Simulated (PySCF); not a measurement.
## NMR shielding calculation of C₃H₁₀BN

C₃H₁₀BN, SMILES [BH3-][NH2+]CC=C, computed with GIAO PBE0/aug-cc-pVDZ NMR shielding, non-relativistic, gas phase (PySCF 2.14.0).

The geometry comes from this level: GFN2-xTB. It belongs to a series of runs on one base structure; here: PBE0/aug-cc-pVDZ; aux def2-qzvpp-jkfit. Figures and captions count atoms from 1; the log counts them from 0 in places.

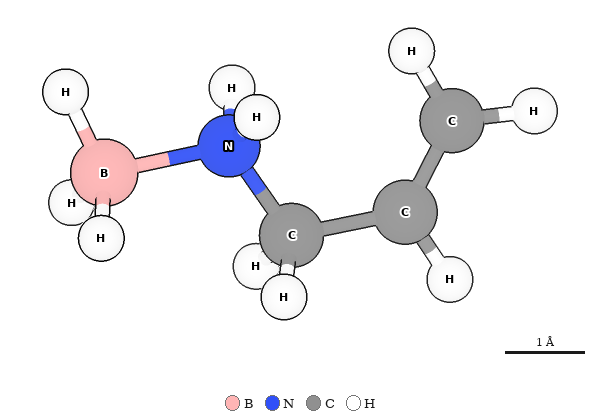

Figure 1. The input geometry (ball-and-stick view, seen at a tilt). Bond lengths as drawn: B–H 1.19 Å, B–N 1.64 Å, C–C 1.32 to 1.50 Å, C–H 1.08 to 1.09 Å, C–N 1.46 Å and H–N 1.02 Å.

## Key numbers

| quantity | value |
| --- | --- |
| outcome | converged |
| total energy | −199.678593 hartree |
| HOMO | −7.76 eV |
| LUMO | −0.47 eV |
| dipole moment | 5.21 D |
| isotropic shielding, B | 131.0 ppm |
| isotropic shielding, N | 227.1 ppm |
| isotropic shielding, C | 58.9 to 145.7 ppm |
| isotropic shielding, H | 25.2 to 29.9 ppm |
| hardware | 1 CPU thread, shared host |
| wall time | 46 s |
| peak memory | 0.76 GiB |

Settings chosen away from the usual ones: PBE0/aug-cc-pVDZ; aux def2-qzvpp-jkfit.

## The input
```
{"job": {"kind": "nmr", "xc": "PBE0", "basis": "aug-cc-pVDZ", "pop": true, "scf": {"aux": "def2-qzvpp-jkfit"}}, "charge": 0, "multiplicity": 1}
B     -2.236389    -0.088468    -0.124329
N     -0.648011     0.335079    -0.093423
C      0.262461    -0.742669    -0.456281
C      1.713795    -0.370415    -0.454345
C      2.217764     0.810469    -0.146254
H     -2.828256     0.897602     0.191726
H     -2.357841    -0.973634     0.664308
H     -2.467658    -0.426676    -1.243485
H     -0.450576     0.662179     0.847427
H     -0.543879     1.114927    -0.735426
H     -0.023685    -1.102198    -1.449920
H      0.094341    -1.573274     0.236992
H      2.371362    -1.180407    -0.738858
H      1.614212     1.654479     0.146408
H      3.277947     0.990996    -0.172109
```

The first line tells a small driver script what to run in PySCF; the rest is the geometry in Å.

Run as:
```bash
OMP_NUM_THREADS=1 python <driver script> task.json out
```

## The program's output
```
final grid: 109544 points
cycle   1  E = -199.6225872663  dE =  3.989e-01  |g| = 4.035e-01  |ddm| = 1.130e+01
cycle   2  E = -199.6407689629  dE = -1.818e-02  |g| = 3.465e-01  |ddm| = 3.203e+00
cycle   3  E = -199.6777595460  dE = -3.699e-02  |g| = 5.599e-02  |ddm| = 1.438e+00
cycle   4  E = -199.6783155525  dE = -5.560e-04  |g| = 3.181e-02  |ddm| = 2.036e-01
cycle   5  E = -199.6785858943  dE = -2.703e-04  |g| = 5.357e-03  |ddm| = 9.527e-02
cycle   6  E = -199.6785923584  dE = -6.464e-06  |g| = 1.855e-03  |ddm| = 1.515e-02
cycle   7  E = -199.6785932067  dE = -8.483e-07  |g| = 3.328e-04  |ddm| = 7.032e-03
cycle   8  E = -199.6785932311  dE = -2.437e-08  |g| = 1.271e-04  |ddm| = 1.182e-03
cycle   9  E = -199.6785932348  dE = -3.707e-09  |g| = 1.530e-05  |ddm| = 4.017e-04
cycle  10  E = -199.6785932349  dE = -6.349e-11  |g| = 3.346e-06  |ddm| = 5.533e-05
converged SCF energy = -199.6785932349

GIAO shielding tensors (ppm)
atom      isotropic    diamagn.    paramagn.     s11        s22        s33       span
  0 B      131.006     240.917    -109.910    116.203    118.131    158.686     42.483
  1 N      227.140     295.382     -68.242    210.937    224.205    246.277     35.340
  2 C      145.662     225.774     -80.112    127.514    135.117    174.355     46.841
  3 C       58.886     190.722    -131.835    -52.884     61.648    167.895    220.778
  4 C       87.912     226.230    -138.319    -15.768     90.795    188.708    204.477
  5 H       29.588      28.165       1.423     26.630     27.868     34.267      7.638
  6 H       29.848      31.268      -1.420     27.411     27.875     34.259      6.847
  7 H       29.856      29.978      -0.123     27.411     27.898     34.258      6.847
  8 H       28.668      36.123      -7.455     21.719     27.149     37.135     15.415
  9 H       28.673      36.152      -7.479     21.690     27.220     37.108     15.418
 10 H       28.105      28.089       0.015     23.655     28.553     32.107      8.452
 11 H       28.102      28.322      -0.220     23.729     28.465     32.113      8.384
 12 H       25.164      36.398     -11.234     23.914     24.092     27.486      3.572
 13 H       26.517      37.703     -11.185     23.269     25.429     30.854      7.586
 14 H       26.298      37.823     -11.525     24.215     25.348     29.333      5.118
```

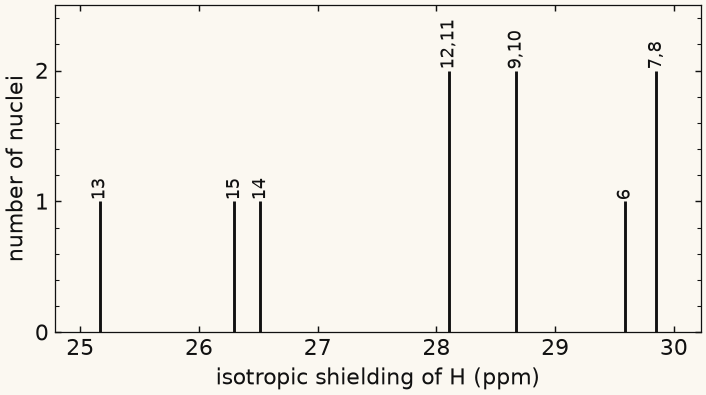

Figure 2. Isotropic shieldings of the hydrogen nuclei in this fixed geometry, labelled by atom number; shielding grows to the right, so chemical shift grows to the left. The least shielded is H13 (25.2 ppm), the most shielded H8 (29.9 ppm).

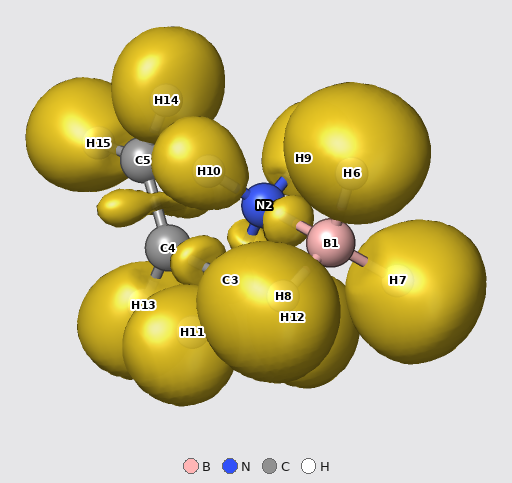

Figure 3. Isosurface of the electron localisation function at 0.85 (yellow), seen at an oblique angle. Core shells and regions of very low density are left out. Along the contacts the grid gives the following. C–C (1.32 Å): the ELF peaks at about 0.90 between the atoms (a double or triple bond). C–N (1.46 Å): the ELF peaks at about 0.95 between the atoms, which marks a covalent bond.

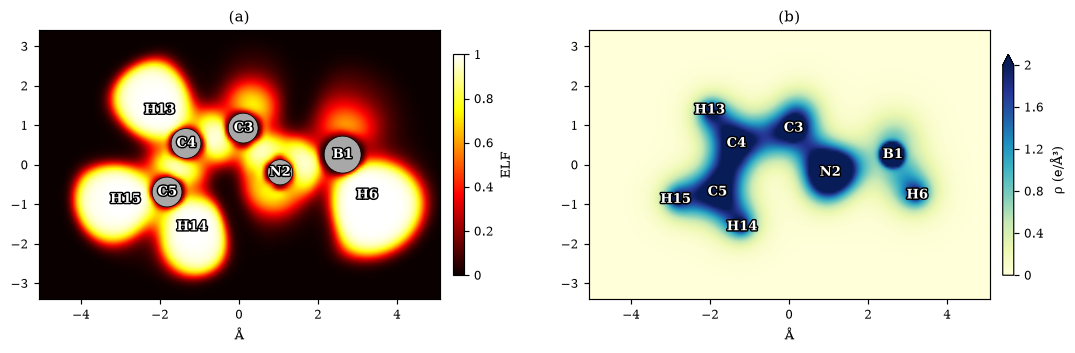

Figure 4. (a) electron localisation function; (b) electron density on the plane of atoms B1, N2 and C3. Grey discs, where drawn, cover atomic cores. C–C (1.32 Å): ρ at the midpoint is about 2.3 e/Å³; the ELF peaks at about 0.90 between the atoms; a double or triple bond. C–C (1.50 Å): ρ is about 1.7 e/Å³ halfway; the ELF peaks at about 0.95 between the atoms, which marks a shared electron pair.

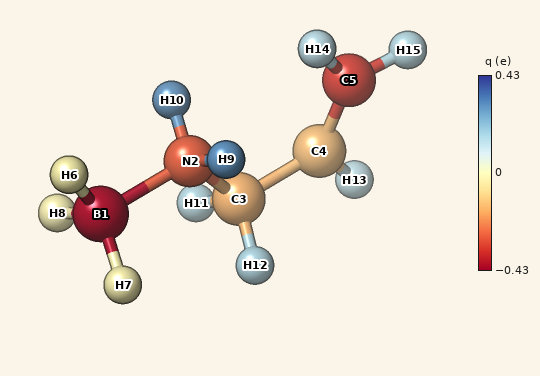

Figure 5. IAO charges, as the colour of each atom (ball-and-stick view, seen at a tilt; atoms are numbered from 1 in the order of the input). By element: B −0.41, N −0.28, C −0.34 to −0.14 and H −0.02 to +0.29 e.

Hardware used: one thread of Arm Neoverse N1. The machine was shared with other jobs.
